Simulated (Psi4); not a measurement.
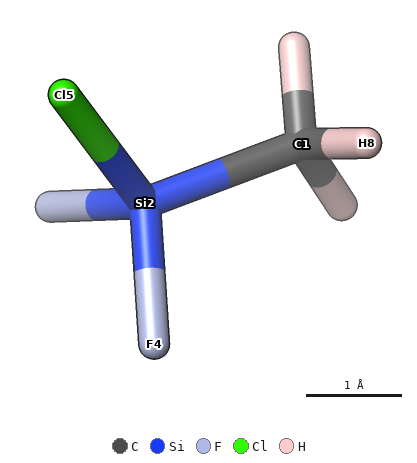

The input geometry (stick view, seen at a tilt; atoms are numbered from 1 in the order of the input). Bond lengths as drawn: Cl–Si 2.03 Å, C–H 1.09 Å, C–Si 1.83 Å and F–Si 1.58 Å.

# Run report: CH3ClF2Si, single-point calculation

- system: CH3ClF2Si, SMILES C[Si](F)(F)Cl
- method: MP2/6-31+G**, RHF (Psi4 1.11)

The geometry comes from this level: PBE0-D4/def2-TZVP.

Input file (calc.inp)
```
memory 1600 mb

molecule {
  C     -0.808500    -0.299000     0.512200
  Si     0.690600     0.151400    -0.439200
  F      1.987000    -0.472300     0.219100
  F      0.616200    -0.415600    -1.914200
  Cl     0.963100     2.158500    -0.560900
  H     -0.917100    -1.385400     0.549800
  H     -0.740200     0.080400     1.533400
  H     -1.698800     0.124800     0.044100
  symmetry c1
}

set {
  basis           6-31+G**
  puream          true
  scf_type        df
  num_frozen_docc 13
}

energy('mp2')
```

Command:
```bash
psi4 -n 1 calc.inp calc.out
```

What the program printed
```
Psi4 1.11 release

   => Loading Basis Set <=

    Name: 6-31+G**
    Role: ORBITAL
    Keyword: BASIS

         ---------------------------------------------------------
                                   SCF
                              RHF Reference
                        1 Threads,   1525 MiB Core
         ---------------------------------------------------------

  ==> Geometry <==

    Molecular point group: c1
    Full point group: C1

    Geometry (in Angstrom), charge = 0, multiplicity = 1:

       Center              X                  Y                   Z               Mass
    ------------   -----------------  -----------------  -----------------  -----------------
         C           -1.579170733429    -0.799748732865     0.993507567973    12.000000000000
         SI          -0.080070733429    -0.349348732865     0.042107567973    27.976926534650
         F            1.216329266571    -0.973048732865     0.700407567973    18.998403162730
         F           -0.154470733429    -0.916348732865    -1.432892432027    18.998403162730
         CL           0.192429266571     1.657751267135    -0.079592432027    34.968852682000
         H           -1.687770733429    -1.886148732865     1.031107567973     1.007825032230
         H           -1.510870733429    -0.420348732865     2.014707567973     1.007825032230
         H           -2.469470733429    -0.375948732865     0.525407567973     1.007825032230

  Running in c1 symmetry.

  Rotational constants: A =      0.12511  B =      0.08022  C =      0.07680 [cm^-1]
  Rotational constants: A =   3750.73729  B =   2404.86574  C =   2302.36457 [MHz]
  Nuclear repulsion =  314.840916704480094

  Charge       = 0
  Multiplicity = 1
  Electrons    = 58
  Nalpha       = 29
  Nbeta        = 29

  ==> Algorithm <==

  SCF Algorithm Type is DF.
  DIIS enabled.
  MOM disabled.
  Fractional occupation disabled.
  Guess Type is SAD.
  Energy threshold   = 1.00e-08
  Density threshold  = 1.00e-08
  Integral threshold = 1.00e-12

  ==> Primary Basis <==

  Basis Set: 6-31+G**
    Blend: 6-31+G**
    Number of shells: 53
    Number of basis functions: 113
    Number of Cartesian functions: 118
    Spherical Harmonics?: true
    Max angular momentum: 2

   => Loading Basis Set <=

    Name: (6-31+G** AUX)
    Role: JKFIT
    Keyword: DF_BASIS_SCF

  ==> Integral Setup <==

  DFHelper Memory: AOs need 0.059 GiB; user supplied 1.118 GiB.
  SCF_SUBTYPE=INCORE selected. In-core MEM_DF algorithm will be used.
  Using in-core AOs.

  ==> MemDFJK: Density-Fitted J/K Matrices <==

    J tasked:                   Yes
    K tasked:                   Yes
    wK tasked:                   No
    Memory [MiB]:              1144
    Algorithm:                 Core
    Schwarz Cutoff:           1E-12
    Mask sparsity (%):       1.7073
    Fitting Condition:        1E-10

   => Auxiliary Basis Set <=

  Basis Set: (6-31+G** AUX)
    Blend: HEAVY-AUG-CC-PVDZ-JKFIT
    Number of shells: 191
    Number of basis functions: 583
    Number of Cartesian functions: 678
    Spherical Harmonics?: true
    Max angular momentum: 3

  Minimum eigenvalue in the overlap matrix is 7.4386905656E-04.
  Reciprocal condition number of the overlap matrix is 9.6729529692E-05.
    Using symmetric orthogonalization.

  ==> Pre-Iterations <==

  SCF Guess: Superposition of Atomic Densities via on-the-fly atomic UHF (no occupation information).

   -------------------------
    Irrep   Nso     Nmo
   -------------------------
     A        113     113
   -------------------------
    Total     113     113
   -------------------------

  ==> Iterations <==

                           Total Energy        Delta E     RMS |[F,P]|

   @DF-RHF iter SAD:  -986.30441750342868   -9.86304e+02   0.00000e+00
   @DF-RHF iter   1:  -986.99533203255328   -6.90915e-01   4.49263e-03 ADIIS/DIIS
   @DF-RHF iter   2:  -987.08254331759201   -8.72113e-02   2.40502e-03 ADIIS/DIIS
   @DF-RHF iter   3:  -987.10730551272377   -2.47622e-02   3.33754e-04 ADIIS/DIIS
   @DF-RHF iter   4:  -987.10831045134739   -1.00494e-03   1.08357e-04 ADIIS/DIIS
   @DF-RHF iter   5:  -987.10843762915090   -1.27178e-04   2.21971e-05 DIIS
   @DF-RHF iter   6:  -987.10844403768215   -6.40853e-06   3.85551e-06 DIIS
   @DF-RHF iter   7:  -987.10844424691982   -2.09238e-07   8.63880e-07 DIIS
   @DF-RHF iter   8:  -987.10844425770233   -1.07825e-08   2.46001e-07 DIIS
   @DF-RHF iter   9:  -987.10844425871142   -1.00908e-09   6.26734e-08 DIIS
   @DF-RHF iter  10:  -987.10844425878599   -7.45786e-11   1.60311e-08 DIIS
   @DF-RHF iter  11:  -987.10844425878872   -2.72848e-12   3.24982e-09 DIIS
  Energy and wave function converged.

  ==> Post-Iterations <==

    Orbital Energies [Eh]
    ---------------------

    Doubly Occupied:

       1A   -104.829015     2A    -68.898502     3A    -26.321690
       4A    -26.321658     5A    -11.243584     6A    -10.570243
       7A     -8.038496     8A     -8.035890     9A     -8.035877
      10A     -6.243962    11A     -4.352151    12A     -4.351714
      13A     -4.349422    14A     -1.630627    15A     -1.610513
      16A     -1.123768    17A     -0.988742    18A     -0.802549
      19A     -0.739095    20A     -0.712245    21A     -0.708663
      22A     -0.681069    23A     -0.663042    24A     -0.608720
      25A     -0.588475    26A     -0.581344    27A     -0.518018
      28A     -0.490138    29A     -0.480453

    Virtual:

      30A      0.049775    31A      0.077040    32A      0.084837
      33A      0.085485    34A      0.121966    35A      0.128508
      36A      0.132874    37A      0.143387    38A      0.157853
      39A      0.180158    40A      0.187192    41A      0.206642
      42A      0.212042    43A      0.229918    44A      0.244826
      45A      0.292315    46A      0.315781    47A      0.320134
      48A      0.379252    49A      0.391338    50A      0.399995
      51A      0.423368    52A      0.438861    53A      0.441753
      54A      0.475485    55A      0.514992    56A      0.553348
      57A      0.553964    58A      0.572656    59A      0.595971
      60A      0.668105    61A      0.739074    62A      0.740272
      63A      0.796249    64A      0.839466    65A      0.846357
      66A      0.849880    67A      0.922564    68A      0.950307
      69A      0.986747    70A      1.031893    71A      1.137190
      72A      1.144035    73A      1.174801    74A      1.192707
      75A      1.196858    76A      1.223363    77A      1.256102
      78A      1.265999    79A      1.352225    80A      1.546403
      81A      1.603701    82A      1.715455    83A      1.754077
      84A      1.861379    85A      1.885027    86A      1.906158
      87A      1.929274    88A      1.944203    89A      1.964140
      90A      2.095818    91A      2.117439    92A      2.126600
      93A      2.142510    94A      2.160364    95A      2.299864
      96A      2.310923    97A      2.358955    98A      2.395361
      99A      2.397881   100A      2.437512   101A      2.439953
     102A      2.444975   103A      2.562254   104A      2.679519
     105A      2.704078   106A      2.942779   107A      3.126722
     108A      3.133365   109A      3.290662   110A      3.342488
     111A      3.572302   112A      3.775729   113A      3.786424

    Final Occupation by Irrep:
              A
    DOCC [    29 ]
    NA   [    29 ]
    NB   [    29 ]

  @DF-RHF Final Energy:  -987.10844425878872

   => Energetics <=

    Nuclear Repulsion Energy =            314.8409167044800938
    One-Electron Energy =               -1994.8593926734929482
    Two-Electron Energy =                 692.9100317102240751
    Total Energy =                       -987.1084442587887224

Computation Completed

Properties will be evaluated at   0.000000,   0.000000,   0.000000 [a0]

Properties computed using the SCF density matrix

 Multipole Moments:

 ------------------------------------------------------------------------------------
     Multipole            Electronic (a.u.)      Nuclear  (a.u.)        Total (a.u.)
 ------------------------------------------------------------------------------------

 L = 1.  Multiply by 2.5417464519 to convert [e a0] to [Debye]
 Dipole X            :          5.6675108           -6.4932927           -0.8257819
 Dipole Y            :          2.0455824           -2.2575169           -0.2119345
 Dipole Z            :         -3.5879860            4.1126846            0.5246985
 Magnitude           :                                                    1.0010697

 ------------------------------------------------------------------------------------

	total time  =          1 seconds =       0.02 minutes

  //>>>>>>>>>>>>>>>>>>>>>>>>>>>>>>>>>>>//
  //               DFMP2               //
  //<<<<<<<<<<<<<<<<<<<<<<<<<<<<<<<<<<<//

   => Loading Basis Set <=

    Name: (6-31+G** AUX)
    Role: RIFIT
    Keyword: DF_BASIS_MP2

	 --------------------------------------------------------
	                          DF-MP2
	      2nd-Order Density-Fitted Moller-Plesset Theory
	              RMP2 Wavefunction,   1 Threads

	 --------------------------------------------------------

   => Auxiliary Basis Set <=

  Basis Set: (6-31+G** AUX)
    Blend: HEAVY-AUG-CC-PVDZ-RI
    Number of shells: 140
    Number of basis functions: 442
    Number of Cartesian functions: 523
    Spherical Harmonics?: true
    Max angular momentum: 3

	 --------------------------------------------------------
	                 NBF =   113, NAUX =   442
	 --------------------------------------------------------
	   CLASS    FOCC     OCC    AOCC    AVIR     VIR    FVIR
	   PAIRS      13      29      16      84      84       0
	 --------------------------------------------------------

	-----------------------------------------------------------
	 ==================> DF-MP2 Energies <====================
	-----------------------------------------------------------
	 Reference Energy          =    -987.1084442587887224 [Eh]
	 Singles Energy            =      -0.0000000000000000 [Eh]
	 Same-Spin Energy          =      -0.1879325573210958 [Eh]
	 Opposite-Spin Energy      =      -0.5218117554675877 [Eh]
	 Correlation Energy        =      -0.7097443127886836 [Eh]
	 Total Energy              =    -987.8181885715773660 [Eh]
	-----------------------------------------------------------
	 ================> DF-SCS-MP2 Energies <==================
	-----------------------------------------------------------
	 SCS Same-Spin Scale       =       0.3333333333333333 [-]
	 SCS Opposite-Spin Scale   =       1.2000000000000000 [-]
	 SCS Same-Spin Energy      =      -0.0626441857736986 [Eh]
	 SCS Opposite-Spin Energy  =      -0.6261741065611053 [Eh]
	 SCS Correlation Energy    =      -0.6888182923348038 [Eh]
	 SCS Total Energy          =    -987.7972625511234810 [Eh]
	-----------------------------------------------------------

	total time  =          0 seconds =       0.00 minutes

    Psi4 run time: 0:00:01.32
```

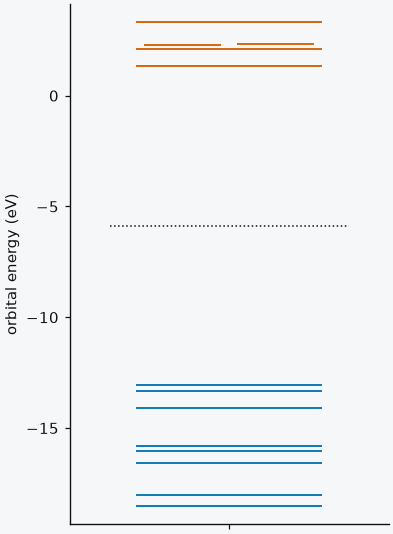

Orbital energies near the frontier (SCF reference); the dotted line parts filled from empty levels, and levels within 0.02 eV of each other stand side by side. Highest filled −13.07 eV, lowest empty 1.35 eV, 14.42 eV apart.

Key numbers

```csv
quantity,value
outcome,converged
total energy,−987.818189 hartree
SCF energy,−987.108444 hartree
MP2 energy,−987.818189 hartree
correlation energy,−0.709744 hartree
basis functions,113
HOMO of the SCF reference,−13.07 eV
LUMO of the SCF reference,1.35 eV
hardware,"1 thread of AMD EPYC (Zen 5), 16 GiB of memory available, shared host"
wall time,1.9 s
peak memory,0.26 GiB
```
